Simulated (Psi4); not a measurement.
**[NO2]+ (SMILES O=[N+]=O): DSD-PBEP86/def2-TZVPPD (density fitting for correlation)**

Aim: the vertical singlet–triplet gap of [NO2]+ at DSD-PBEP86/def2-TZVPPD (density fitting for correlation), from 2 runs. 

The calculation is run with Psi4 1.11.

### 1 The system as given

[NO2]+: 3 atoms, total charge +1, spin state singlet. As SMILES, `O=[N+]=O`. The coordinates come from a PBE0-D4/def2-TZVP relaxation.

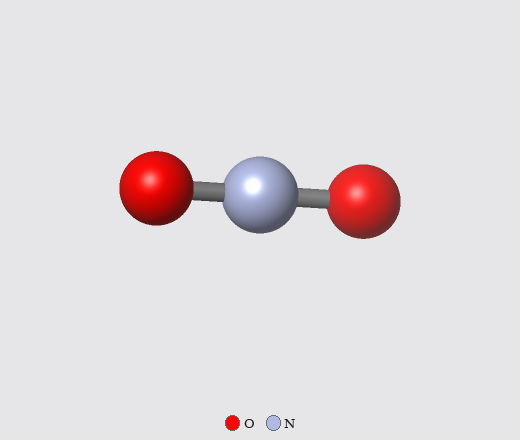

Viewed from a chosen angle; oxygen red, nitrogen light blue.

### 2 A single-point energy at DSD-PBEP86/def2-TZVPPD (density fitting for correlation)

Input file no2.inp:

```
memory 2200 MB

molecule m {
  1 1
  O     -0.572980     0.927020    -0.209580
  N     -0.000010    -0.000010     0.000000
  O      0.572990    -0.927010     0.209580
  units angstrom
  symmetry c1
}

set basis def2-TZVPPD
set puream true
set e_convergence 1e-09
set d_convergence 1e-08
set scf_type pk
set dft_radial_points 99
set dft_spherical_points 590
set num_frozen_docc 3

E, wfn = energy("dsd-pbep86", return_wfn=True)
```

Run with:

```sh
$ psi4 -n 1 no2.inp no2.out
```

no2.out:

```text
[...]
  Running in c1 symmetry.
[...]
  Nuclear repulsion =   68.664162171166481
[...]
  Multiplicity = 1
[...]
  Nalpha       = 11
  Nbeta        = 11
[...]
    Number of basis functions: 117
[...]
   @RKS iter   1:  -204.04682837188346    4.06466e-01   4.74115e-03 ADIIS/DIIS
[...]
   @RKS iter  10:  -204.16379963478443   -7.24754e-12   1.82912e-09 DIIS
[...]
    Orbital Energies [Eh]
    ---------------------
    Doubly Occupied:
       1A    -20.598394     2A    -20.598345     3A    -15.845459
       4A     -1.986095     5A     -1.856740     6A     -1.181703
       7A     -1.134018     8A     -1.134018     9A     -1.102110
      10A     -0.871418    11A     -0.871418
[...]
  @RKS Final Energy:  -204.16379963478443
   => Energetics <=
    Nuclear Repulsion Energy =             68.6641621711664811
    One-Electron Energy =                -406.4964550078115622
    Two-Electron Energy =                 140.3801596665943237
    DFT Exchange-Correlation Energy =      -6.7116664647336606
    Empirical Dispersion Energy =           0.0000000000000000
    VV10 Nonlocal Energy =                  0.0000000000000000
    Total Energy =                       -204.1637996347844251
[...]
 Multipole Moments:
 ------------------------------------------------------------------------------------
     Multipole            Electronic (a.u.)      Nuclear  (a.u.)        Total (a.u.)
 ------------------------------------------------------------------------------------
 L = 1.  Multiply by 2.5417464519 to convert [e a0] to [Debye]
 Dipole X            :         -0.0000161            0.0000001           -0.0000160
 Dipole Y            :          0.0000007           -0.0000000            0.0000007
 Dipole Z            :         -0.0000236            0.0000000           -0.0000235
 Magnitude           :                                                    0.0000284
[...]
```

Run time: 15 s. Hardware: 1 thread of Intel Xeon Platinum 8259CL at 2.50GHz (Skylake/Cascade Lake), shared host; peak memory 0.7 GiB.

### 3 The triplet at the same level

Input file job.json:

```json
{
 "schema_name": "qcschema_input",
 "schema_version": 1,
 "molecule": {
  "schema_name": "qcschema_molecule",
  "schema_version": 2,
  "symbols": ["O", "N", "O"],
  "geometry": [-1.08277527, 1.75181391, -0.3960488, -1.89e-05, -1.89e-05, 0.0, 1.08279417, -1.75179501, 0.3960488],
  "molecular_charge": 1,
  "molecular_multiplicity": 3,
  "fix_symmetry": "c1",
  "fix_com": true,
  "fix_orientation": true
 },
 "driver": "energy",
 "model": {
  "method": "dsd-pbep86",
  "basis": "def2-TZVPPD"
 },
 "keywords": {
  "reference": "uks",
  "puream": true,
  "e_convergence": 1e-09,
  "d_convergence": 1e-08,
  "scf_type": "pk",
  "dft_radial_points": 99,
  "dft_spherical_points": 590,
  "num_frozen_docc": 3,
  "maxiter": 100
 }
}
```

Run with:

```sh
$ psi4 --qcschema job.json -n 1 --memory 2200MB
```

stdout:

```text
[...]
  Running in c1 symmetry.
[...]
  Nuclear repulsion =   68.664162361828446
[...]
  Multiplicity = 3
[...]
  Nalpha       = 12
  Nbeta        = 10
[...]
    Number of basis functions: 117
[...]
   @UKS iter   1:  -203.89146773984052    5.61827e-01   3.37359e-03 ADIIS/DIIS
[...]
   @UKS iter  15:  -203.97369654213611   -1.34889e-10   5.49455e-09 DIIS
[...]
   @S^2 Observed:                2.013131018E+00
[...]
    Orbital Energies [Eh]
    ---------------------
    Alpha Occupied:
       1A    -20.620260     2A    -20.620238     3A    -15.703086
       4A     -1.990455     5A     -1.874982     6A     -1.218474
       7A     -1.211545     8A     -1.121399     9A     -1.113874
      10A     -1.034650    11A     -0.905382    12A     -0.662477
    Alpha Virtual:
      13A     -0.267434    14A     -0.186883    15A     -0.090590
      16A     -0.087309    17A     -0.076123    18A     -0.046702
      19A     -0.026394    20A     -0.023694    21A     -0.018816
      22A      0.060855    23A      0.069696    24A      0.069904
      25A      0.121382    26A      0.208207    27A      0.228080
[...]
  @UKS Final Energy:  -203.97369654213611
   => Energetics <=
    Nuclear Repulsion Energy =             68.6641623618284456
    One-Electron Energy =                -406.6623992200217117
    Two-Electron Energy =                 140.7645234942041839
    DFT Exchange-Correlation Energy =      -6.7399831781470398
    Empirical Dispersion Energy =           0.0000000000000000
    VV10 Nonlocal Energy =                  0.0000000000000000
    Total Energy =                       -203.9736965421361106
[...]
 Multipole Moments:
 ------------------------------------------------------------------------------------
     Multipole            Electronic (a.u.)      Nuclear  (a.u.)        Total (a.u.)
 ------------------------------------------------------------------------------------
 L = 1.  Multiply by 2.5417464519 to convert [e a0] to [Debye]
 Dipole X            :         -0.0000321            0.0000189           -0.0000132
 Dipole Y            :         -0.0000168            0.0000189            0.0000021
 Dipole Z            :         -0.0000009            0.0000000           -0.0000009
 Magnitude           :                                                    0.0000134
[...]
```

The result, in JSON:

```text
{
 "driver": "energy",
 "model": {
  "method": "dsd-pbep86",
  "basis": "def2-TZVPPD"
 },
 "success": true,
 "return_result": -204.2730977227533,
 "properties": {
  "calcinfo_nbasis": 117,
  "calcinfo_nmo": 117,
  "calcinfo_nalpha": 12,
  "calcinfo_nbeta": 10,
  "calcinfo_natom": 3,
  "nuclear_repulsion_energy": 68.66416236182845,
  "return_energy": -204.2730977227533,
  "scf_one_electron_energy": -406.6623992200217,
  "scf_two_electron_energy": 140.76452349420418,
  "scf_xc_energy": -6.73998317814704,
  "scf_dipole_moment": [-1.3205970155083513e-05, 2.1483951737621965e-06, -9.061533830789781e-07],
  "scf_total_energy": -203.9736965421361,
  "scf_iterations": 15
 }
}
```

It took 28 s on 1 thread of Intel Xeon Platinum 8259CL at 2.50GHz (Skylake/Cascade Lake), shared host; peak memory 0.7 GiB.

### 4 What came out

Level: DSD-PBEP86/def2-TZVPPD (density fitting for correlation), 3 core orbitals frozen.

| quantity | value |
| --- | --- |
| singlet: total energy | -204.52700 Eh |
| singlet: HOMO energy (SCF part's orbitals) | -23.71 eV |
| singlet: LUMO energy (SCF part's orbitals) | -7.93 eV |
| singlet: HOMO–LUMO gap (SCF part's orbitals) | 15.78 eV |
| triplet: total energy | -204.27310 Eh |
| triplet: HOMO energy (SCF part's orbitals) (highest over α and β) | -18.03 eV |
| triplet: LUMO energy (SCF part's orbitals) (lowest over α and β) | -12.75 eV |
| triplet: ⟨S²⟩ | 2.013 |
| vertical energy of the triplet above the singlet | 6.909 eV |

What this shows: At this shape the triplet lies 6.91 eV (667 kJ/mol) above the singlet.
